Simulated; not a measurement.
# I(V) of Pd(100) / 5 layers LiF / Rh(100), part 2 of 2

How much leaks through the barrier in Pd(100) / 5 layers LiF / Rh(100)?

unnamed code; plane-wave DFT, PBE+D3(BJ), PAW files; relaxation of a short slab with its lowest layers held; PAW set soft_1 (the session's first sound run).

So far. Step 2 (Relaxation of a short slab): The largest force component on a free atom ends at 0.011 eV/Å, under the tolerance of 0.03, after 7 steps.

## Step 3: The bias sweep

This step: plane-wave DFT, PBE, PAW files; density and current solved under bias between two reservoirs (Landauer), middle relaxed in a short slab, bulk layers laid on; PAW set soft_1.

System of this step: Pd(100) / 5 layers LiF / Rh(100). The cell holds 36 atoms: 13 Pd, 5 F, 5 Li and 13 Rh. Cell: a = 2.751 Å, b = 2.751 Å, c = 72.494 Å, α = 90.0°, β = 90.0°, γ = 90.0°. It derives from LiF and Pd and Rh. Regions: left lead, 13 atoms (13 Pd); barrier, 10 atoms (5 F and 5 Li); right lead, 13 atoms (13 Rh). Vacuum lies along c.

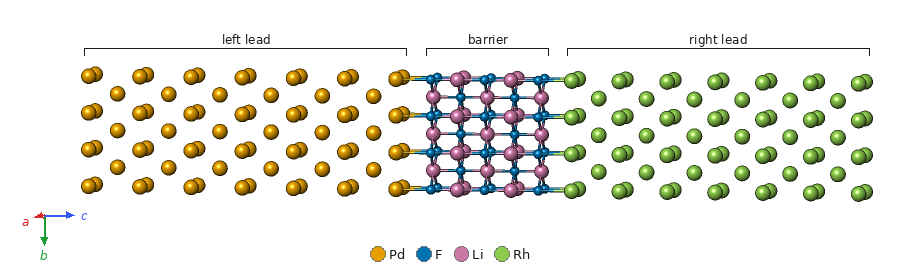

The cell of this step (palladium orange, fluorine blue, lithium pink, rhodium green). 1×3×1 cells are drawn. Some periodic images of atoms are drawn too.

input.yaml

```yaml
crystal:
  lattice:
    - [2.7505039575, 0.0, 0.0]
    - [0.0, 2.7505039575, 0.0]
    - [0.0, 0.0, 72.4944670629]
  atoms:
    - { symbol: Pd, position: [0.0, 0.0, 0.0965590932] }
    - { symbol: Pd, position: [0.5, 0.5, 0.1233873475] }
    - { symbol: Pd, position: [0.0, 0.0, 0.1502156018] }
    - { symbol: Pd, position: [0.5, 0.5, 0.1770438562] }
    - { symbol: Pd, position: [0.0, 0.0, 0.2038721105] }
    - { symbol: Pd, position: [0.5, 0.5, 0.2307003648] }
    - { symbol: Pd, position: [0.0, 0.0, 0.2575286192] }
    - { symbol: Pd, position: [0.5, 0.5, 0.2843568735] }
    - { symbol: Pd, position: [0.0, 0.0, 0.3111851278] }
    - { symbol: Pd, position: [0.5, 0.5, 0.3380133822] }
    - { symbol: Pd, position: [0.0, 0.0, 0.3648416365] }
    - { symbol: Pd, position: [0.5, 0.5, 0.3916954679] }
    - { symbol: Pd, position: [0.0, 0.0, 0.418594006] }
    - { symbol: F, position: [0.0, 0.0, 0.4551080353] }
    - { symbol: Li, position: [0.5, 0.5, 0.4543950564] }
    - { symbol: F, position: [0.5, 0.5, 0.483230015] }
    - { symbol: Li, position: [0.0, 0.0, 0.4828641335] }
    - { symbol: F, position: [0.0, 0.0, 0.5113997729] }
    - { symbol: Li, position: [0.5, 0.5, 0.5109832323] }
    - { symbol: F, position: [0.5, 0.5, 0.539587939] }
    - { symbol: Li, position: [0.0, 0.0, 0.5390664538] }
    - { symbol: F, position: [0.0, 0.0, 0.567657661] }
    - { symbol: Li, position: [0.5, 0.5, 0.5676825944] }
    - { symbol: Rh, position: [0.0, 0.0, 0.6027251546] }
    - { symbol: Rh, position: [0.5, 0.5, 0.6276267719] }
    - { symbol: Rh, position: [0.0, 0.0, 0.6527007842] }
    - { symbol: Rh, position: [0.5, 0.5, 0.6777747964] }
    - { symbol: Rh, position: [0.0, 0.0, 0.7028488087] }
    - { symbol: Rh, position: [0.5, 0.5, 0.727922821] }
    - { symbol: Rh, position: [0.0, 0.0, 0.7529968332] }
    - { symbol: Rh, position: [0.5, 0.5, 0.7780708455] }
    - { symbol: Rh, position: [0.0, 0.0, 0.8031448578] }
    - { symbol: Rh, position: [0.5, 0.5, 0.82821887] }
    - { symbol: Rh, position: [0.0, 0.0, 0.8532928823] }
    - { symbol: Rh, position: [0.5, 0.5, 0.8783668946] }
    - { symbol: Rh, position: [0.0, 0.0, 0.9034409068] }
kpoints:
  mp_grid: { grid: [7, 7, 1] }
hamiltonian:
  xc: pbe
  pseudopotentials: { kind: paw, paw: { folder: soft_1 } }
scf:
  occupations: { method: fermi_dirac, width: 0.1 }
  max_iter: 80
output:
  current_voltage:
    leads: [[4, 6], [30, 32]]
    bias: [0.5, -0.5, 1.0, -1.0]
    kmesh: [20, 20]
    de: 0.036
    electrode_ends: [12, 23]
  write_potential: true
  write_density: true
  volumetric_format: npy
  elf: true
```

Launch:

```console
$ dft run input.yaml --threads 4 --pin off --max-ram 15360MiB --backend cpu --events-out ev --progress --plain --runs-dir out
```

Numbers of over 12 decimals in the logs are rounded to 6 here.

The log of the run:

```text
[...]
Crystal: 36 atoms, lattice volume = 548.440 Å³
Basis set: ecut = 420 eV, 10927 PW (Γ)
Bands: 303, of which v1, the nominal top of the filled ones, is band 253 counted from 1 (252 counted from 0)
Symmetry: 8 space group operations
[...]
k-points: 10 of 49
[...]
SCF iter   1: F=—  HF=-179039.722728 eV  |F-HF|=—  |Δ(HF+E_count)|=         —  Δρ=2.66e-1  dr2=8.09e4  ethr=3.10e-3  ⟨swp⟩=6.7  Hψ=11405  notcnv=0  defer=50
[...]
SCF iter  18: F=-178963.277325 eV  HF=-178963.277325 eV  |F-HF|=5.46e-8  |Δ(HF+E_count)|=   4.57e-9  Δρ=1.81e-6  dr2=5.75e-8  ethr=1.98e-11  ⟨swp⟩=14.6  Hψ=11188  notcnv=0
SCF 1 converged in 18 iterations: F = -178963.277325 eV  dr2 = 5.75e-8
[...]
bias +0 V, iteration  1: dr2 2.91e-1 eV, mean Fermi level 14.0550 eV
bias +0 V, iteration  2: dr2 9.88e-3 eV, mean Fermi level 14.0553 eV
bias +0 V, iteration  3: dr2 4.86e-3 eV, mean Fermi level 14.0554 eV
bias +0 V, iteration  4: dr2 8.97e-4 eV, mean Fermi level 14.0557 eV
bias +0 V, iteration  5: dr2 2.58e-4 eV, mean Fermi level 14.0560 eV
bias +0 V, iteration  6: dr2 3.75e-5 eV, mean Fermi level 14.0559 eV
bias +0 V, iteration  7: dr2 1.38e-5 eV, mean Fermi level 14.0560 eV
bias +0 V, iteration  8: dr2 4.31e-6 eV, mean Fermi level 14.0559 eV
bias +0 V, iteration  9: dr2 2.88e-7 eV, mean Fermi level 14.0559 eV
bias +0 V, iteration 10: dr2 1.44e-7 eV, mean Fermi level 14.0559 eV
bias +0 V, iteration 11: dr2 3.38e-8 eV, mean Fermi level 14.0559 eV
bias +0.5 V, iteration  1: dr2 2.31e3 eV, mean Fermi level 14.0544 eV
bias +0.5 V, iteration  2: dr2 3.02e2 eV, mean Fermi level 14.0385 eV
bias +0.5 V, iteration  3: dr2 1.55e1 eV, mean Fermi level 14.0497 eV
bias +0.5 V, iteration  4: dr2 6.48e-1 eV, mean Fermi level 14.0519 eV
bias +0.5 V, iteration  5: dr2 5.06e-3 eV, mean Fermi level 14.0509 eV
bias +0.5 V, iteration  6: dr2 4.88e-3 eV, mean Fermi level 14.0509 eV
bias +0.5 V, iteration  7: dr2 8.54e-4 eV, mean Fermi level 14.0508 eV
bias +0.5 V, iteration  8: dr2 2.26e-5 eV, mean Fermi level 14.0509 eV
bias +0.5 V, iteration  9: dr2 2.82e-5 eV, mean Fermi level 14.0509 eV
bias +0.5 V, iteration 10: dr2 4.11e-6 eV, mean Fermi level 14.0509 eV
bias +0.5 V, iteration 11: dr2 4.72e-7 eV, mean Fermi level 14.0509 eV
bias +0.5 V, iteration 12: dr2 1.37e-7 eV, mean Fermi level 14.0509 eV
bias +0.5 V, iteration 13: dr2 2.70e-8 eV, mean Fermi level 14.0509 eV
bias -0.5 V, iteration  1: dr2 4.37e-2 eV, mean Fermi level 14.0617 eV
bias -0.5 V, iteration  2: dr2 4.39e-2 eV, mean Fermi level 14.0598 eV
bias -0.5 V, iteration  3: dr2 3.88e-3 eV, mean Fermi level 14.0604 eV
bias -0.5 V, iteration  4: dr2 4.84e-4 eV, mean Fermi level 14.0604 eV
bias -0.5 V, iteration  5: dr2 4.94e-6 eV, mean Fermi level 14.0605 eV
bias -0.5 V, iteration  6: dr2 1.83e-6 eV, mean Fermi level 14.0604 eV
bias -0.5 V, iteration  7: dr2 2.07e-5 eV, mean Fermi level 14.0604 eV
bias -0.5 V, iteration  8: dr2 2.61e-6 eV, mean Fermi level 14.0604 eV
bias -0.5 V, iteration  9: dr2 3.00e-7 eV, mean Fermi level 14.0604 eV
bias -0.5 V, iteration 10: dr2 2.34e-8 eV, mean Fermi level 14.0604 eV
bias +1 V, iteration  1: dr2 3.11e-2 eV, mean Fermi level 14.0457 eV
bias +1 V, iteration  2: dr2 9.07e-2 eV, mean Fermi level 14.0480 eV
bias +1 V, iteration  3: dr2 1.23e-2 eV, mean Fermi level 14.0469 eV
bias +1 V, iteration  4: dr2 2.15e-3 eV, mean Fermi level 14.0469 eV
bias +1 V, iteration  5: dr2 9.92e-4 eV, mean Fermi level 14.0465 eV
bias +1 V, iteration  6: dr2 8.82e-4 eV, mean Fermi level 14.0465 eV
[...]
bias -1 V, iteration  4: dr2 1.14e-2 eV, mean Fermi level 14.0646 eV
bias -1 V, iteration  5: dr2 1.76e-4 eV, mean Fermi level 14.0649 eV
bias -1 V, iteration  6: dr2 4.05e-3 eV, mean Fermi level 14.0650 eV
bias -1 V, iteration  7: dr2 5.08e-5 eV, mean Fermi level 14.0648 eV
bias -1 V, iteration  8: dr2 3.13e-4 eV, mean Fermi level 14.0647 eV
bias -1 V, iteration  9: dr2 4.34e-5 eV, mean Fermi level 14.0647 eV
bias -1 V, iteration 10: dr2 4.77e-6 eV, mean Fermi level 14.0647 eV
bias -1 V, iteration 11: dr2 2.83e-6 eV, mean Fermi level 14.0647 eV
bias -1 V, iteration 12: dr2 2.79e-7 eV, mean Fermi level 14.0647 eV
bias -1 V, iteration 13: dr2 1.10e-6 eV, mean Fermi level 14.0647 eV
bias -1 V, iteration 14: dr2 1.23e-6 eV, mean Fermi level 14.0647 eV
bias -1 V, iteration 15: dr2 3.30e-8 eV, mean Fermi level 14.0647 eV
transmission: 363 of 3630 steps passed
transmission: 728 of 3630 steps passed
[...]
transmission: 3630 of 3630 steps passed
[...]
SCF converged after 18 iterations
Free energy (F): -178963.277325 eV
[...]
Internal energy: -178961.838378 eV  (E = F + TS)
E sigma→0 (E₀):  -178962.557852 eV
Entropy (-TS):   -1.438946 eV (-39.971 meV/atom)
Fermi energy:    14.052054 eV
[...]
--- Band table (eV; the first three rows and the last of 10) ---
  k-point 0: bands = [... 249 lower, 13.6734, 13.6734, 13.7058, 13.8222, 13.9084, 13.9114, 13.9551, 13.9551, ... 46 higher]
  k-point 1: bands = [... 249 lower, 13.4844, 13.4938, 13.5149, 13.5177, 13.6389, 13.6725, 13.7105, 13.8056, ... 46 higher]
  k-point 2: bands = [... 249 lower, 13.6219, 13.6300, 13.6836, 13.7817, 13.8072, 13.8301, 13.8603, 13.8761, ... 46 higher]
  k-point 9: bands = [... 249 lower, 14.4765, 14.4823, 14.4870, 14.5155, 14.5756, 14.6661, 14.7140, 14.8992, ... 46 higher]
--- Current–voltage curve ---
  leads      : [4, 6] from 7.00 to 30.35 and [30, 32] from 45.50 to 65.49 Å, reservoirs outside 21.86 and 52.77
  electrodes : end at 30.35 and 43.69 Å
  density    : 344 bands, filled at a thermal energy of 1.000e-1 eV; current at 300 K
  bias (V)   current (A)   every other point   every other energy   edges, levels   drop (V)   electrons moved   misfit (meV)   iterations
        +0      0.0000e0            0.0000e0             0.0000e0        0.0000e0     +0.000            0.00e0           41.1   11
      +0.5    3.2910e-11          3.0496e-11           3.2716e-11       1.6107e-9     +0.499           1.91e-3           41.8   13
      -0.5   -6.4304e-12         -5.3582e-12          -6.4590e-12      4.7191e-11     -0.500          -1.90e-3           42.1   10
        +1    2.5387e-11          2.3073e-11           2.5388e-11       1.6859e-9     +0.998           3.83e-3           42.5   19
        -1   -1.1962e-11         -1.2269e-11          -1.1971e-11      8.2046e-10     -1.000          -3.79e-3           42.8   15
  At 0 V the conductance is 1.7057e-11 S, 2.2547e8 S/m².
```

It took 54 min on 4 threads of Arm Neoverse V1, shared host; peak memory 4.8 GiB; 2.5 h of CPU time.

This run has no spin polarisation although its electron count is odd.

This step gave:

```yaml
free_energy: -178963.2773 eV
energy_at_zero_smearing: -178962.5579 eV
fermi_energy: 14.05 eV
conductance_at_0_v: 2.25e8 S/m²
conductance_at_0_v_per_cell: 2.20e-7 G₀
current_at_0p5_v: 3.29e-11 A
voltage_drop_at_0p5_v: 0.4989 V
current_at_minus_0p5_v: -6.43e-12 A
voltage_drop_at_minus_0p5_v: -0.5000 V
current_at_1_v: 2.54e-11 A
voltage_drop_at_1_v: 0.9979 V
current_at_minus_1_v: -1.20e-11 A
voltage_drop_at_minus_1_v: -0.9999 V
cell_area: 7.565 Å²
i_v_at_the_lowest_positive_bias_per_cell: 8.49e-7 G₀
```

Cell area 7.565 Å². The current through one cell, I by bias:

| bias (V) | current through one cell, I (pA) |
| --- | --- |
| -1.000 | -12.0 |
| -0.500 | -6.43 |
| 0.000 | 0 |
| 0.500 | 32.9 |
| 1.000 | 25.4 |

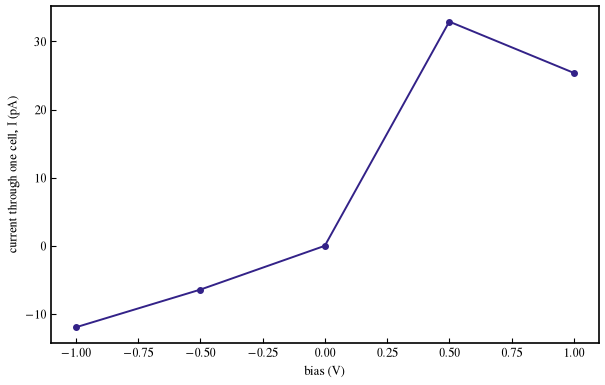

Current through one cell, I against bias.

Curves for up to five of the biases; the window between the two Fermi levels is ±V/2. Table of transmission per spin, zone mean by energy, zero at the mean Fermi level; read off at these points:

| energy (eV) | 0 V | 0.5 V | -0.5 V | 1 V | -1 V |
| --- | --- | --- | --- | --- | --- |
| -0.60 | - | - | - | 2.9e-7 | 3.1e-7 |
| -0.40 | - | 4.3e-7 | 4.0e-7 | 2.9e-7 | 1.1e-7 |
| -0.20 | 5.7e-7 | 6.5e-7 | 1.7e-7 | 5.7e-7 | 1.3e-7 |
| -0.07 | 3.5e-7 | 7.7e-7 | 1.5e-7 | 5.7e-7 | 1.9e-7 |
| 0.00 | 1.6e-7 | 9.4e-7 | 1.6e-7 | 5.2e-7 | 1.7e-7 |
| 0.04 | 1.8e-7 | 1.8e-6 | 1.5e-7 | 3.1e-7 | 1.6e-7 |
| 0.11 | 3.3e-7 | 1.4e-6 | 1.6e-7 | 2.1e-7 | 1.6e-7 |
| 0.20 | 1.9e-7 | 3.6e-7 | 1.9e-7 | 2.1e-7 | 1.6e-7 |
| 0.36 | - | 1.1e-7 | 2.7e-7 | 1.7e-7 | 1.8e-7 |
| 0.40 | - | 1.1e-7 | 2.1e-7 | 1.3e-7 | 1.8e-7 |
| 0.60 | - | - | - | 9.4e-8 | 2.8e-7 |

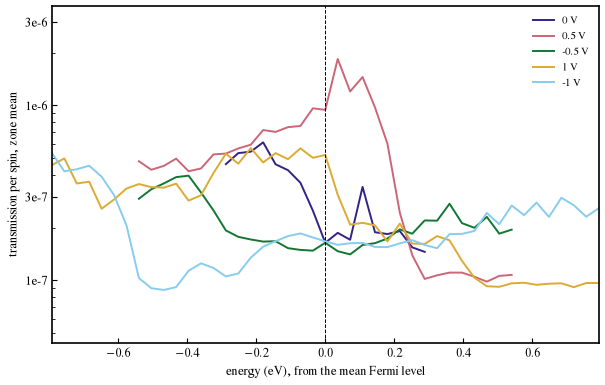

Transmission per spin, zone mean, plotted against energy.

The open channels of the leads at 0 V, zone mean by energy, zero at the Fermi level:

| energy (eV) | channels left | channels right |
| --- | --- | --- |
| -0.288 | 2.31 | 2.08 |
| -0.252 | 2.32 | 2.19 |
| -0.216 | 2.43 | 2.16 |
| -0.180 | 2.49 | 2.11 |
| -0.144 | 2.4 | 2.13 |
| -0.108 | 2.11 | 2.21 |
| -0.072 | 1.86 | 2.35 |
| -0.036 | 1.59 | 2.35 |
| 0.000 | 1.40 | 2.23 |
| 0.036 | 1.23 | 2.32 |
| 0.072 | 1.13 | 2.37 |
| 0.108 | 1.08 | 2.35 |
| 0.144 | 0.922 | 2.31 |
| 0.180 | 0.902 | 2.45 |
| 0.216 | 0.912 | 2.54 |
| 0.252 | 0.723 | 2.58 |
| 0.288 | 0.623 | 2.65 |

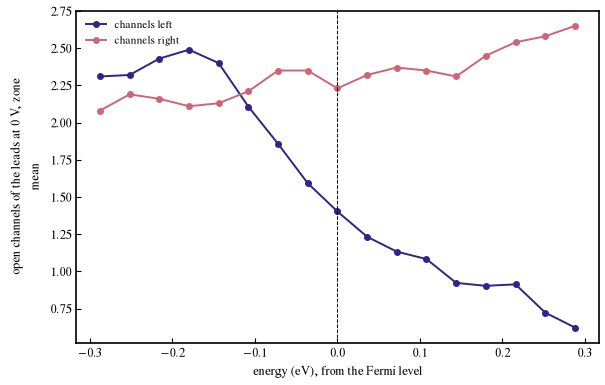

Open channels of the leads at 0 V, zone mean against energy.

Table of Hartree potential energy less that at 0 V, planar mean by z:

| z (Å) | 0.5 V (eV) | -0.5 V (eV) | 1 V (eV) | -1 V (eV) |
| --- | --- | --- | --- | --- |
| 0 | -0.00311 | 0.007 | -0.0106 | 0.0151 |
| 10 | 0.245 | -0.246 | 0.491 | -0.491 |
| 20 | 0.244 | -0.246 | 0.489 | -0.492 |
| 30 | 0.245 | -0.245 | 0.490 | -0.491 |
| 40 | -0.147 | 0.147 | -0.294 | 0.293 |
| 50 | -0.255 | 0.254 | -0.509 | 0.509 |
| 60 | -0.255 | 0.254 | -0.509 | 0.509 |
| 70 | -0.117 | 0.123 | -0.240 | 0.246 |

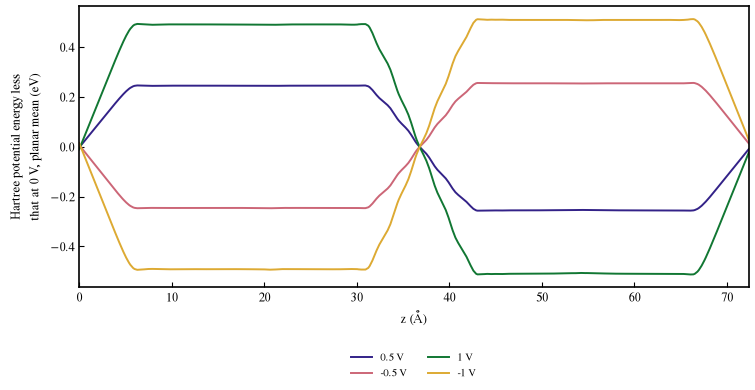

Hartree potential energy less that at 0 V, planar mean, plotted against z.

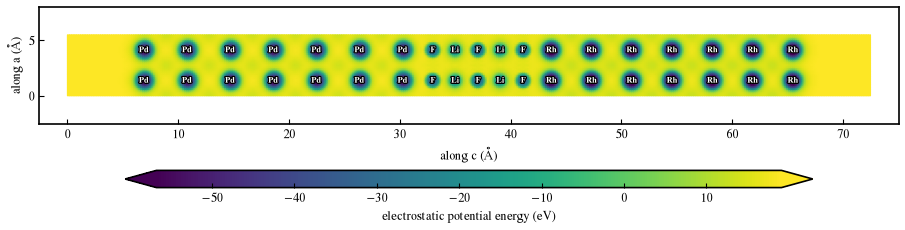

Electrostatic potential energy in the ca plane at fractional y = 0.000, with atoms of Pd and F and Li and Rh within 0.2 Å of it. With pseudopotentials it is smooth inside the atoms' cores, unlike the true potential. The map starts off the cell's origin, so that atoms lie inside it.

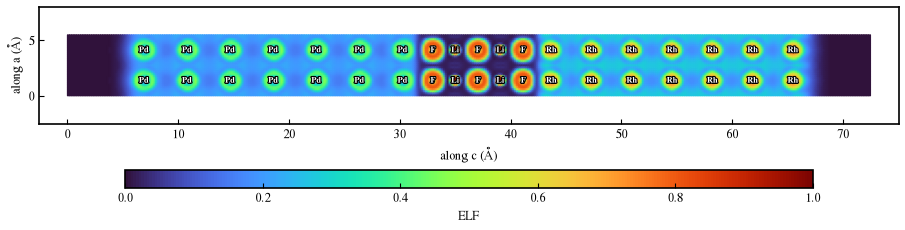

ELF in the ca plane at fractional y = 0.000, with atoms of Pd and F and Li and Rh within 0.2 Å of it. It is the smooth field of the valence electrons, not physical close to the nuclei. The map starts off the cell's origin, so that atoms lie inside it.

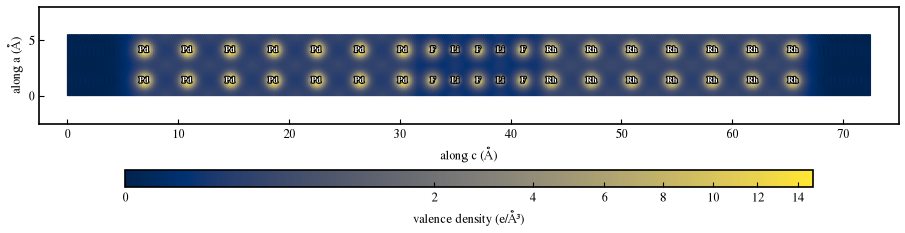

Valence density in the ca plane at fractional y = 0.000, with atoms of Pd and F and Li and Rh within 0.2 Å of it. It is the smooth field of the valence electrons, not physical close to the nuclei. The map starts off the cell's origin, so that atoms lie inside it. The colour scale is stretched toward low values.

The biased cycles converged, and the potential of a lead differs from one period to the next by at most 43 meV, within some hundredths of an eV as wanted.

By hand: at 1 V the transmission averages 3.2e-7 per spin between −V/2 and V/2, so I ≈ G0 T V = 7.748×10⁻⁵ S × 3.2e-7 × 1 V = 2.5e-11 A, against 2.5e-11 A from the program's sum.

## Step 4: Slope of the curve

This step: plane-wave DFT, PBE, PAW files; density and current solved under bias between two reservoirs (Landauer), differences of the sweep; PAW set soft_1.

The dI/dV by differences by bias:

| bias (V) | dI/dV by differences (G0 a cell) |
| --- | --- |
| -0.750 | 1.4e-7 |
| -0.250 | 1.7e-7 |
| 0.250 | 8.5e-7 |
| 0.750 | -1.9e-7 |

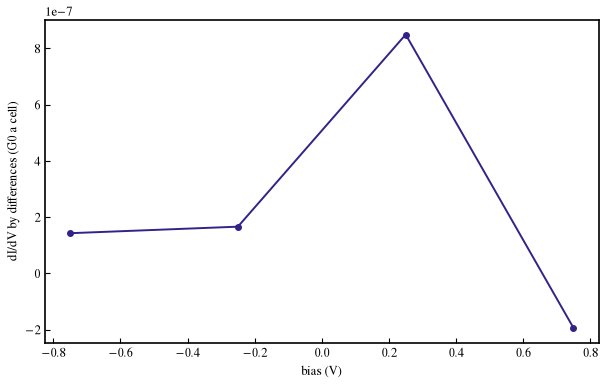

dI/dV by differences, plotted against bias.

Rectification, by row:

| \|V\| (V) | I(+V) / \|I(-V)\| |
| --- | --- |
| 0.5 | 5.118 |
| 1 | 2.122 |

## Step 5: Results

* conductance at 0 V: 2.3e8 S/m²
* current density at -1 V: -1.58e8 A/m²
* current density at -0.5 V: -84999400 A/m²
* current density at 0.5 V: 4.35e8 A/m²
* current density at 1 V: 3.36e8 A/m²
* voltage drop at 1 V: 0.998 V

**Reading.** The junction passes 3.4e8 A/m² at 1 V and has a conductance of 2.3e8 S/m² at 0 V. With 2.2e-7 G0 per surface cell the junction is in the tunnelling regime. 99.8 % of the bias falls between the cuts in the two leads at 1 V, the rest at the reservoirs. From 0.5 to 1 V in size, I/V changes by a factor of 0.39 on the positive branch (sublinear) and 0.93 on the negative one (near linear). The current falls between 0.5 and 1 V, a negative differential conductance; with so few voltages its onset is rough. The conductance at 0 V is 0.26 times I/V at 0.5 V: the 0 V transmission averaged over ±0.25 eV is 3.1e-7; the step from there to 8.5e-7 is the change of the transmission under bias. At ±1 V the current is 2.1 times larger when the lower lead has the higher Fermi level, and the half mesh gives the same sense (1.9). The program's estimate of what unresolved edges and levels may hide is 69 times the current at worst; it passes a fifth at 0.5, -0.5, 1 and -1 V, so those currents, and ratios taken from them, are uncertain by as much. On every other k-point the current differs by up to 17 % (at -0.5 V), so the mesh isn't converged. A semilocal functional makes the barrier's gap too small, which is expected to leave the current too high. The LiF is strained by -3.4 % in plane. Rh(100) is stretched by 2.3 % in plane to fit Pd(100), at its own atomic volume.

[Logs are printed without paths, hosts, clocks, repeated set-up lines and the standing remarks that a program may print on its own settings, such as how far it seeks lower states.]

[Hosts, paths, dates, database ids (printed as entryN), source tags and the programs' standing remarks are cut or masked in the printed files.]
